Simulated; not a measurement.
C6H14Te (charge +1): geometry relaxation

The run: geometry relaxation of C6H14Te, charge +1, multiplicity 2. Method and program: HF/STO-3G, UHF.

The geometry was optimised with HF/STO-3G. Figures and captions count atoms from 1; the log counts them from 0 in places.

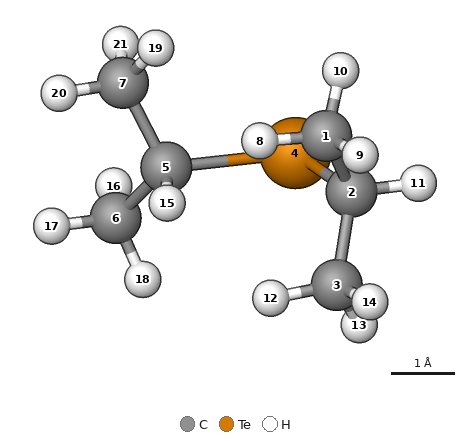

**Figure 1.** The starting structure (ball-and-stick view, seen at a tilt; atoms are numbered from 1 in the order of the input). Bond lengths as drawn: C–C 1.55 Å, C–H 1.09 Å and C–Te 2.16 Å.

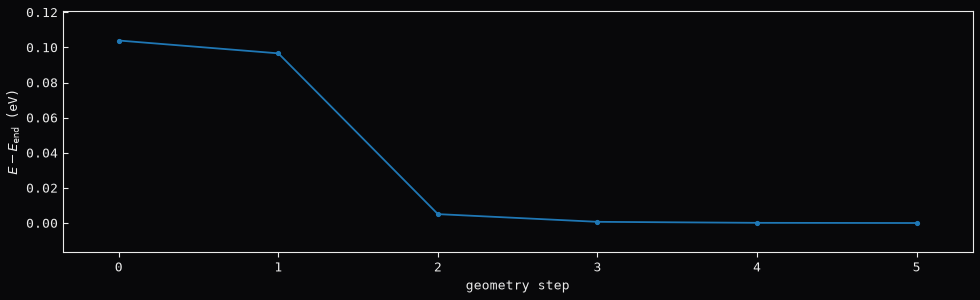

**Figure 2.** Progress of the relaxation, step by step (the first geometry is step 0 here and step 1 in the log).

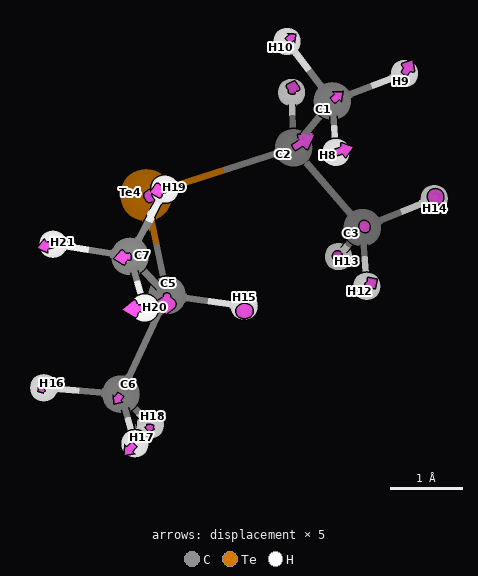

**Figure 3.** The starting structure with the displacements as pink arrows, magnified 5 times (ball-and-stick view, seen at a tilt). The two geometries are laid on each other by the best rigid fit. The largest move after the best rigid fit is that of C5, 0.086 Å. Largest moves by element: C 0.086 Å, H 0.075 Å, Te 0.045 Å. Among the contacts that change: C2–Te4 2.161 → 2.214 Å. Among the angles that change: Te4–C5–C7 112.8° → 110.1°, C2–Te4–C5 97.3° → 100.0°, C1–C2–Te4 113.3° → 110.8°. The energy falls by 0.104 eV in 5 geometry steps. Largest force component: 1.4 eV/Å at the start, 0.0026 eV/Å at the end. (Atoms are counted from 1 in the order of the input.)

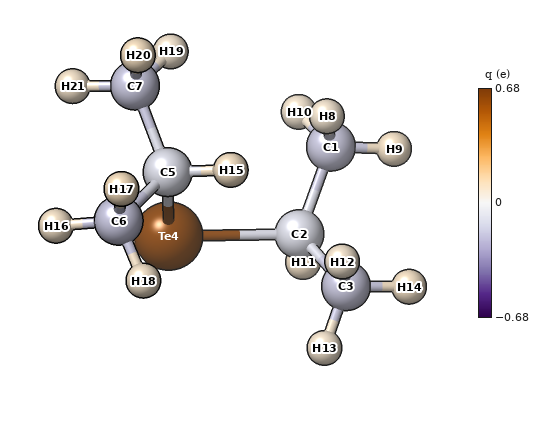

**Figure 4.** Mulliken charges, as the colour of each atom (ball-and-stick view, seen at a tilt; atoms are numbered from 1 in the order of the input). By element: C −0.19 to −0.09, Te +0.65 and H +0.08 to +0.11 e.

The input that produced these results follows, with the program's output.

Input file
```yaml
basis:
  gaussian:
    orbitals: STO-3G
crystal:
  periodic: [false, false, false]
  atoms:
    - {symbol: C, position_ang: [2.334783, -0.257736, -0.030783]}
    - {symbol: C, position_ang: [1.342776, -1.241145, -0.694769]}
    - {symbol: C, position_ang: [0.865900, -2.306146, 0.320599]}
    - {symbol: Te, position_ang: [-0.283840, -0.252379, -1.716773]}
    - {symbol: C, position_ang: [-1.098051, 0.783022, -0.002130]}
    - {symbol: C, position_ang: [-2.626803, 0.581054, 0.115730]}
    - {symbol: C, position_ang: [-0.754939, 2.291278, 0.004901]}
    - {symbol: H, position_ang: [1.861879, 0.302980, 0.769823]}
    - {symbol: H, position_ang: [3.170447, -0.806190, 0.397052]}
    - {symbol: H, position_ang: [2.727763, 0.448172, -0.756050]}
    - {symbol: H, position_ang: [1.878754, -1.761369, -1.485800]}
    - {symbol: H, position_ang: [0.303104, -1.856939, 1.133398]}
    - {symbol: H, position_ang: [0.235233, -3.047051, -0.161042]}
    - {symbol: H, position_ang: [1.722535, -2.817674, 0.752809]}
    - {symbol: H, position_ang: [-0.637010, 0.331971, 0.874086]}
    - {symbol: H, position_ang: [-3.143095, 0.995389, -0.745248]}
    - {symbol: H, position_ang: [-3.001860, 1.082096, 1.004910]}
    - {symbol: H, position_ang: [-2.877538, -0.472828, 0.187433]}
    - {symbol: H, position_ang: [0.318714, 2.450553, -0.017654]}
    - {symbol: H, position_ang: [-1.148882, 2.759881, 0.903775]}
    - {symbol: H, position_ang: [-1.189890, 2.793104, -0.854288]}
total_charge: 1
magnetization:
  spin_polarized: true
  initial_magnetization: 1
hamiltonian:
  xc: hf
relax: {}
```

Launch command:
```bash
dft run in.yaml --threads 1 --pin off --max-ram 3480MiB --events-out events.jsonl --progress --plain --runs-dir runs
```

Output
```
The last accepted step is kept in runs//last_step.txt (removed where the run ends without a failure and the disk answers)
Functional definition: HF
  name "HF"
  exchange = exact_x
  correlation = 0
988 factors; integrals over basis functions are off by at most 1.8e-5 eV
mean field evaluation 1: about -184479.7369 eV, gradient 1.2e1 eV
mean field evaluation 2: about -184480.0379 eV, gradient 1.2e1 eV
mean field evaluation 4: about -184481.3381 eV, gradient 1.3e0 eV
mean field evaluation 8: about -184481.3654 eV, gradient 7.5e-3 eV
mean field -184481.36535584 eV, -6779.5651308663 hartree, gradient 2.0e-5 eV, S^2 0.766417; 0 other end points of the search recorded, 0 dependent functions left out
the calculation of the forces begins
reference -184481.36535584 eV, -6779.5651308663 hartree; 51, 50 occupied and 20, 21 virtual orbitals, 988 factors
relax step   1: F+E_penalty+E_count = -184481.36535584 eV  Δ(F+E_penalty+E_count) = +0.000e0 eV  max|allowed force component| = 1.388e0 eV/Å  Δτ_max = 0.0000 Å  (35 SCF iters, accepted)
these checks for a lower state are left out or cut short: starts, cluster_reference, orbital_swaps, neighbouring_geometries, increment
988 factors; integrals over basis functions are off by at most 1.7e-5 eV
mean field -184481.37266301 eV, -6779.5653994001 hartree, gradient 1.6e-5 eV, S^2 0.772251; 0 other end points of the search recorded, 0 dependent functions left out
the calculation of the forces begins
reference -184481.37266301 eV, -6779.5653994001 hartree; 51, 50 occupied and 20, 21 virtual orbitals, 988 factors
relax step   2: F+E_penalty+E_count = -184481.37266301 eV  Δ(F+E_penalty+E_count) = -7.307e-3 eV  max|allowed force component| = 9.112e-1 eV/Å  Δτ_max = 0.1421 Å  (38 SCF iters, accepted)
these checks for a lower state are left out or cut short: starts, cluster_reference, orbital_swaps, neighbouring_geometries, increment
988 factors; integrals over basis functions are off by at most 1.6e-5 eV
mean field evaluation 16: about -184481.1355 eV, gradient 2.4e0 eV
mean field -184481.46421688 eV, -6779.5687639427 hartree, gradient 1.7e-5 eV, S^2 0.772863; 0 other end points of the search recorded, 0 dependent functions left out
the calculation of the forces begins
reference -184481.46421688 eV, -6779.5687639427 hartree; 51, 50 occupied and 20, 21 virtual orbitals, 988 factors
relax step   3: F+E_penalty+E_count = -184481.46421688 eV  Δ(F+E_penalty+E_count) = -9.155e-2 eV  max|allowed force component| = 3.020e-1 eV/Å  Δτ_max = 0.1027 Å  (40 SCF iters, accepted)
these checks for a lower state are left out or cut short: starts, cluster_reference, orbital_swaps, neighbouring_geometries, increment
988 factors; integrals over basis functions are off by at most 1.6e-5 eV
mean field -184481.46860211 eV, -6779.5689250968 hartree, gradient 1.6e-5 eV, S^2 0.771439; 0 other end points of the search recorded, 0 dependent functions left out
the calculation of the forces begins
reference -184481.46860211 eV, -6779.5689250968 hartree; 51, 50 occupied and 20, 21 virtual orbitals, 988 factors
relax step   4: F+E_penalty+E_count = -184481.46860211 eV  Δ(F+E_penalty+E_count) = -4.385e-3 eV  max|allowed force component| = 9.356e-2 eV/Å  Δτ_max = 0.0248 Å  (33 SCF iters, accepted)
these checks for a lower state are left out or cut short: starts, cluster_reference, orbital_swaps, neighbouring_geometries, increment
988 factors; integrals over basis functions are off by at most 1.6e-5 eV
mean field -184481.46917596 eV, -6779.5689461857 hartree, gradient 1.5e-5 eV, S^2 0.771633; 0 other end points of the search recorded, 0 dependent functions left out
the calculation of the forces begins
reference -184481.46917596 eV, -6779.5689461857 hartree; 51, 50 occupied and 20, 21 virtual orbitals, 988 factors
relax step   5: F+E_penalty+E_count = -184481.46917596 eV  Δ(F+E_penalty+E_count) = -5.739e-4 eV  max|allowed force component| = 1.004e-2 eV/Å  Δτ_max = 0.0177 Å  (32 SCF iters, accepted)
these checks for a lower state are left out or cut short: starts, cluster_reference, orbital_swaps, neighbouring_geometries, increment
988 factors; integrals over basis functions are off by at most 1.6e-5 eV
mean field evaluation 32: about -184481.1960 eV, gradient 2.4e-1 eV
mean field -184481.46928085 eV, -6779.5689500401 hartree, gradient 1.6e-5 eV, S^2 0.771622; 0 other end points of the search recorded, 0 dependent functions left out
the calculation of the forces begins
reference -184481.46928085 eV, -6779.5689500401 hartree; 51, 50 occupied and 20, 21 virtual orbitals, 988 factors
relax step   6: F+E_penalty+E_count = -184481.46928085 eV  Δ(F+E_penalty+E_count) = -1.049e-4 eV  max|allowed force component| = 2.563e-3 eV/Å  Δτ_max = 0.0085 Å  (33 SCF iters, accepted)
988 factors; integrals over basis functions are off by at most 1.6e-5 eV
mean field -184481.46928085 eV, -6779.5689500401 hartree, gradient 1.6e-5 eV, S^2 0.771622; 1 other end points of the search recorded, 0 dependent functions left out
the calculation of the forces begins
reference -184481.46928085 eV, -6779.5689500401 hartree; 51, 50 occupied and 20, 21 virtual orbitals, 988 factors
Total energy: -184481.46928085 eV, -6779.5689500401 hartree
Atom 0 at     2.375370    -0.273612    -0.025835 Å, force     0.001029     0.000002     0.001180 eV/Å
Atom 1 at     1.407765    -1.284173    -0.682769 Å, force    -0.001488    -0.000425    -0.002451 eV/Å
Atom 2 at     0.876104    -2.342702     0.310646 Å, force     0.002060    -0.002563     0.000763 eV/Å
Atom 3 at    -0.269791    -0.235976    -1.677713 Å, force    -0.001493     0.001520     0.000374 eV/Å
Atom 4 at    -1.138237     0.831318     0.056538 Å, force    -0.000362    -0.000401    -0.000071 eV/Å
Atom 5 at    -2.663555     0.589002     0.118695 Å, force     0.001085    -0.001872     0.000123 eV/Å
Atom 6 at    -0.783503     2.334899    -0.013396 Å, force     0.002007    -0.000807    -0.001290 eV/Å
Atom 7 at     1.901561     0.264735     0.789599 Å, force     0.000160    -0.000556     0.000288 eV/Å
Atom 8 at     3.215728    -0.830507     0.381702 Å, force    -0.000732     0.000004     0.000482 eV/Å
Atom 9 at     2.761130     0.438795    -0.749466 Å, force    -0.000304    -0.000802     0.000487 eV/Å
Atom 10 at     1.910050    -1.783471    -1.511011 Å, force     0.000425     0.000202     0.000646 eV/Å
Atom 11 at     0.335975    -1.886146     1.134800 Å, force     0.000880    -0.000223     0.000149 eV/Å
Atom 12 at     0.232051    -3.065054    -0.182661 Å, force     0.000160     0.001158    -0.000577 eV/Å
Atom 13 at     1.730265    -2.875533     0.721755 Å, force    -0.002138     0.001105     0.000018 eV/Å
Atom 14 at    -0.657318     0.378866     0.923877 Å, force     0.000737     0.001141    -0.000012 eV/Å
Atom 15 at    -3.163462     0.998756    -0.754080 Å, force    -0.000600     0.000478    -0.000060 eV/Å
Atom 16 at    -3.049836     1.092443     1.001754 Å, force     0.000550    -0.000493     0.000226 eV/Å
Atom 17 at    -2.898289    -0.468357     0.199698 Å, force    -0.000440    -0.000554     0.000307 eV/Å
Atom 18 at     0.290616     2.495119    -0.029459 Å, force    -0.000009     0.001957     0.000102 eV/Å
Atom 19 at    -1.185852     2.817462     0.874142 Å, force    -0.000696     0.000326    -0.000240 eV/Å
Atom 20 at    -1.226792     2.804178    -0.886836 Å, force    -0.000832     0.000803    -0.000446 eV/Å
Dipole moment:     0.126657    -0.058746     0.212395 e Å
```

Trajectory as extended XYZ (Å, eV, eV/Å), 5 of the 6 frames kept, from step=1 to step=6
```
21
Properties=species:S:1:pos:R:3:forces:R:3 step=1 energy=-184481.36536
C     2.3348   -0.2577   -0.0308   -0.2315   0.6124  -0.0800
C     1.3428   -1.2411   -0.6948    1.3882  -0.9021   0.4710
C     0.8659   -2.3061    0.3206   -0.6699   0.0057   0.0124
Te   -0.2838   -0.2524   -1.7168   -0.1973   0.0932  -0.4509
C    -1.0981    0.7830   -0.0021   -0.7383   0.7328   1.2763
C    -2.6268    0.5811    0.1157   -0.2343  -0.2932  -0.4158
C    -0.7549    2.2913    0.0049    0.3486   0.1604  -0.5231
H     1.8619    0.3030    0.7698    0.0067  -0.0188   0.0513
H     3.1704   -0.8062    0.3971   -0.1089  -0.1614  -0.1120
H     2.7278    0.4482   -0.7560    0.0944   0.0138  -0.0139
H     1.8788   -1.7614   -1.4858   -0.0799   0.0250  -0.1574
H     0.3031   -1.8569    1.1334    0.0273   0.0104   0.0500
H     0.2352   -3.0471   -0.1610    0.0152  -0.0958   0.0037
H     1.7225   -2.8177    0.7528    0.0958   0.1286  -0.1614
H    -0.6370    0.3320    0.8741    0.1895  -0.1916  -0.1222
H    -3.1431    0.9954   -0.7452   -0.0110   0.0475  -0.0007
H    -3.0019    1.0821    1.0049    0.2055   0.0126   0.0223
H    -2.8775   -0.4728    0.1874   -0.0443  -0.0333   0.0611
H     0.3187    2.4506   -0.0177    0.0454   0.0458   0.0570
H    -1.1489    2.7599    0.9038   -0.0439  -0.2214   0.0297
H    -1.1899    2.7931   -0.8543   -0.0576   0.0294   0.0025
21
Properties=species:S:1:pos:R:3:forces:R:3 step=2 energy=-184481.37266
C     2.3799   -0.2520   -0.0481    0.2267  -0.5328   0.2034
C     1.4615   -1.3190   -0.6992   -0.8561   0.6898   0.6157
C     0.8659   -2.3499    0.2971    0.6015   0.0072   0.0908
Te   -0.2486   -0.2383   -1.6185   -0.1078  -0.2233  -0.9112
C    -1.1652    0.8358    0.0884    0.4508  -0.2186  -0.3148
C    -2.6949    0.5897    0.1246    0.1897   0.1765   0.0462
C    -0.7643    2.3320   -0.0110   -0.3091  -0.1018   0.2872
H     1.8763    0.2964    0.7437   -0.0199  -0.0769  -0.0491
H     3.2173   -0.7860    0.3929    0.1195   0.1171   0.0745
H     2.7729    0.4519   -0.7767   -0.0574  -0.0751  -0.0569
H     1.9878   -1.8322   -1.5021   -0.1593   0.0812  -0.2419
H     0.2995   -1.8745    1.0938    0.0586   0.0343  -0.0647
H     0.2362   -3.0836   -0.1991    0.0462   0.0684  -0.0804
H     1.7060   -2.8724    0.7472   -0.0625  -0.1261   0.1089
H    -0.6821    0.3688    0.9457   -0.1508   0.1748   0.2363
H    -3.1900    1.0093   -0.7471    0.0666   0.0034   0.0000
H    -3.0800    1.0883    1.0099   -0.0845   0.0174   0.0339
H    -2.9372   -0.4671    0.1962    0.0802   0.0100   0.0035
H     0.3132    2.4709   -0.0386   -0.0386  -0.0866   0.0177
H    -1.1472    2.8210    0.8810    0.0171   0.1400  -0.0056
H    -1.2071    2.8112   -0.8802   -0.0110  -0.0789   0.0066
21
Properties=species:S:1:pos:R:3:forces:R:3 step=3 energy=-184481.46422
C     2.3785   -0.2659   -0.0302   -0.0998  -0.0353  -0.0285
C     1.4073   -1.2827   -0.6819   -0.0532   0.0254   0.0418
C     0.8799   -2.3443    0.3176    0.0056   0.0962  -0.0566
Te   -0.2795   -0.2415   -1.6875    0.0568   0.0113   0.3020
C    -1.1447    0.8251    0.0603   -0.0476   0.0877  -0.1757
C    -2.6731    0.5907    0.1120    0.0243   0.0400  -0.0141
C    -0.7728    2.3274   -0.0080   -0.0516  -0.0473  -0.0126
H     1.9103    0.2741    0.7890   -0.0068  -0.0517  -0.0414
H     3.2240   -0.8196    0.3724   -0.0174  -0.0037  -0.0164
H     2.7562    0.4485   -0.7565    0.0013  -0.0239  -0.0065
H     1.9011   -1.7793   -1.5174    0.0542  -0.0267   0.0675
H     0.3396   -1.8909    1.1450    0.0427   0.0146  -0.0532
H     0.2344   -3.0680   -0.1725    0.0236   0.0056  -0.0118
H     1.7370   -2.8750    0.7267   -0.0110   0.0131  -0.0206
H    -0.6764    0.3736    0.9344    0.0723  -0.0847  -0.0417
H    -3.1684    1.0037   -0.7623    0.0268   0.0104   0.0071
H    -3.0603    1.0949    0.9937   -0.0168   0.0033   0.0164
H    -2.9156   -0.4654    0.1892    0.0254   0.0047   0.0119
H     0.3029    2.4787   -0.0238   -0.0127  -0.0314   0.0160
H    -1.1711    2.8113    0.8804   -0.0019   0.0137   0.0066
H    -1.2093    2.8048   -0.8808   -0.0143  -0.0212   0.0097
21
Properties=species:S:1:pos:R:3:forces:R:3 step=5 energy=-184481.46918
C     2.3749   -0.2714   -0.0281   -0.0058  -0.0009   0.0013
C     1.4079   -1.2843   -0.6819   -0.0044   0.0057  -0.0075
C     0.8777   -2.3423    0.3124   -0.0018   0.0032   0.0010
Te   -0.2720   -0.2400   -1.6768   -0.0016   0.0067   0.0025
C    -1.1390    0.8284    0.0576   -0.0005   0.0008   0.0004
C    -2.6654    0.5911    0.1166    0.0054  -0.0027   0.0009
C    -0.7811    2.3315   -0.0107   -0.0009  -0.0070  -0.0004
H     1.9016    0.2671    0.7875    0.0008   0.0019   0.0018
H     3.2171   -0.8260    0.3784    0.0029  -0.0027   0.0020
H     2.7574    0.4406   -0.7538    0.0039   0.0028   0.0021
H     1.9097   -1.7839   -1.5099    0.0079  -0.0059  -0.0084
H     0.3373   -1.8855    1.1362   -0.0009  -0.0014   0.0036
H     0.2340   -3.0646   -0.1811   -0.0013  -0.0070   0.0044
H     1.7321   -2.8743    0.7238    0.0022  -0.0028   0.0009
H    -0.6603    0.3735    0.9249   -0.0013   0.0029   0.0011
H    -3.1606    1.0035   -0.7575   -0.0100   0.0023   0.0017
H    -3.0520    1.0955    0.9990    0.0006   0.0021  -0.0020
H    -2.9054   -0.4652    0.1962    0.0087   0.0002  -0.0011
H     0.2930    2.4914   -0.0265    0.0010  -0.0082  -0.0016
H    -1.1828    2.8137    0.8774   -0.0039   0.0012  -0.0032
H    -1.2241    2.8013   -0.8839   -0.0010   0.0088   0.0006
21
Properties=species:S:1:pos:R:3:forces:R:3 step=6 energy=-184481.46928
C     2.3754   -0.2736   -0.0258    0.0010   0.0000   0.0012
C     1.4078   -1.2842   -0.6828   -0.0015  -0.0004  -0.0025
C     0.8761   -2.3427    0.3106    0.0021  -0.0026   0.0008
Te   -0.2698   -0.2360   -1.6777   -0.0015   0.0015   0.0004
C    -1.1382    0.8313    0.0565   -0.0004  -0.0004  -0.0001
C    -2.6636    0.5890    0.1187    0.0011  -0.0019   0.0001
C    -0.7835    2.3349   -0.0134    0.0020  -0.0008  -0.0013
H     1.9016    0.2647    0.7896    0.0002  -0.0006   0.0003
H     3.2157   -0.8305    0.3817   -0.0007   0.0000   0.0005
H     2.7611    0.4388   -0.7495   -0.0003  -0.0008   0.0005
H     1.9101   -1.7835   -1.5110    0.0004   0.0002   0.0006
H     0.3360   -1.8861    1.1348    0.0009  -0.0002   0.0001
H     0.2321   -3.0651   -0.1827    0.0002   0.0012  -0.0006
H     1.7303   -2.8755    0.7218   -0.0021   0.0011   0.0000
H    -0.6573    0.3789    0.9239    0.0007   0.0011   0.0000
H    -3.1635    0.9988   -0.7541   -0.0006   0.0005  -0.0001
H    -3.0498    1.0924    1.0018    0.0006  -0.0005   0.0002
H    -2.8983   -0.4684    0.1997   -0.0004  -0.0006   0.0003
H     0.2906    2.4951   -0.0295    0.0000   0.0020   0.0001
H    -1.1859    2.8175    0.8741   -0.0007   0.0003  -0.0002
H    -1.2268    2.8042   -0.8868   -0.0008   0.0008  -0.0004
```

Results in brief

```json
{"quantity": "outcome", "value": "converged"}
{"quantity": "total energy", "value": "−6779.568950 hartree"}
{"quantity": "basis functions", "value": "71"}
{"quantity": "largest force", "value": "0.003 eV/Å"}
{"quantity": "⟨S²⟩", "value": "0.772"}
{"quantity": "SCF solution under orbital rotations", "value": "stable"}
{"quantity": "hardware", "value": "1 thread of Arm Neoverse V2, 24 GiB of memory available, shared host"}
{"quantity": "wall time", "value": "43 s"}
{"quantity": "peak memory", "value": "0.26 GiB"}
```
